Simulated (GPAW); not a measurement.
CH6NSi: property calculation

- system: CH6NSi, multiplicity 2
- method: PBE2/real-space grid, UKS, scalar-relativistic datasets (GPAW 26.7.0)

The geometry comes from this level: GFN2-xTB.

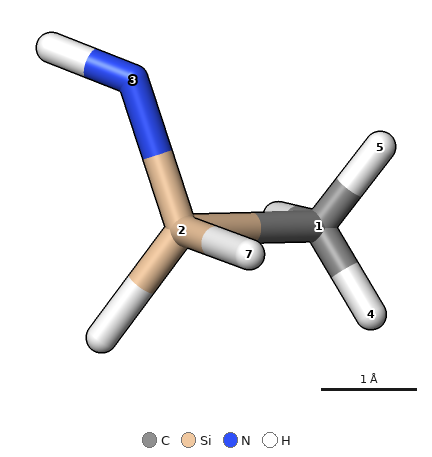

*The structure as given in the input (stick view, seen at a tilt; atoms are numbered from 1 in the order of the input).*

Bond lengths as drawn: C–H 1.08 Å, C–Si 1.95 Å, H–N 1.01 Å, H–Si 1.47 Å and N–Si 1.66 Å.

Input file (run.py):
```python
import numpy as np
from ase import Atoms
from ase.units import Debye
from gpaw import GPAW

# Set up the molecule
atoms = Atoms("CSiNHHHHHH",
    positions=[[ -1.025800,   0.604630,  -0.130150],
               [  0.437520,  -0.685310,  -0.126290],
               [  1.747980,   0.226650,   0.329890],
               [ -1.867970,   0.156800,  -0.639530],
               [ -0.708410,   1.498420,  -0.645510],
               [ -1.290920,   0.842480,   0.890350],
               [  0.599780,  -1.003970,  -1.548990],
               [ -0.072960,  -1.836900,   0.631090],
               [  2.180790,   0.197200,   1.239150]])
atoms.center(vacuum=4.5)
atoms.set_initial_magnetic_moments([0.333333, 0.333333, 0.333333, 0.0, 0.0, 0.0, 0.0, 0.0, 0.0])

# DFT calculator
dft = GPAW(mode="fd",
           xc="PBE2",
           occupations={"name": "fermi-dirac", "width": 0.02, "fixmagmom": True},
           maxiter=60,
           symmetry="off",
           h=0.2,
           txt="-")
atoms.calc = dft

energy = atoms.get_potential_energy()
print(f"Energy: {energy:.5f} eV")
forces = atoms.get_forces()
print("Forces (eV/Ang)")
for symbol, f in zip(atoms.symbols, forces):
    print(f'{symbol:2} {f[0]:9.4f} {f[1]:9.4f} {f[2]:9.4f}')
dipole = atoms.get_dipole_moment() / Debye
print(f"Dipole: {np.linalg.norm(dipole):.3f} D")
```

Hardware: 1 thread of Arm Neoverse V2, 24 GiB of memory available, shared host.

Launch command:
```bash
python3 run.py
```

What the program printed:
```
__  _  _
 | _ |_)|_||  |
 |__||  | ||/\| - 26.7.0

units:  Angstrom and eV
cores:  1
OpenMP: False

Versions:
  Python: 3.12.14
  ASE:    3.29.0
  Numpy:  2.5.5
  Scipy:  1.18.1
  Libxc:  7.0.0

        _gpaw.cpython-312-aarch64-linux-gnu.so

Input parameters:
  mode=FD(),
  h=0.2,
  maxiter=60,
  occupations=Occupations(name='fermi-dirac', width=0.02, fixmagmom=True),
  symmetry=Symmetry(point_group=False, time_reversal=False),
  xc=XC(name='PBE2')
Traceback (most recent call last):
ValueError: not enough values to unpack (expected 2, got 1)

During handling of the above exception, another exception occurred:

NameError: Unknown functional: PBE2.
```

Outcome:

| quantity | value |
| --- | --- |
| outcome | refused by the program |

Some settings of this run were drawn to be unusual or wrong (xc set to PBE2 (from PBE)). The program refused the input.

The GPAW run behind this (9 atoms in its input) lasted 0.55 s of wall time on one thread of Arm Neoverse V2. The machine was shared with other jobs, which can slow a run.
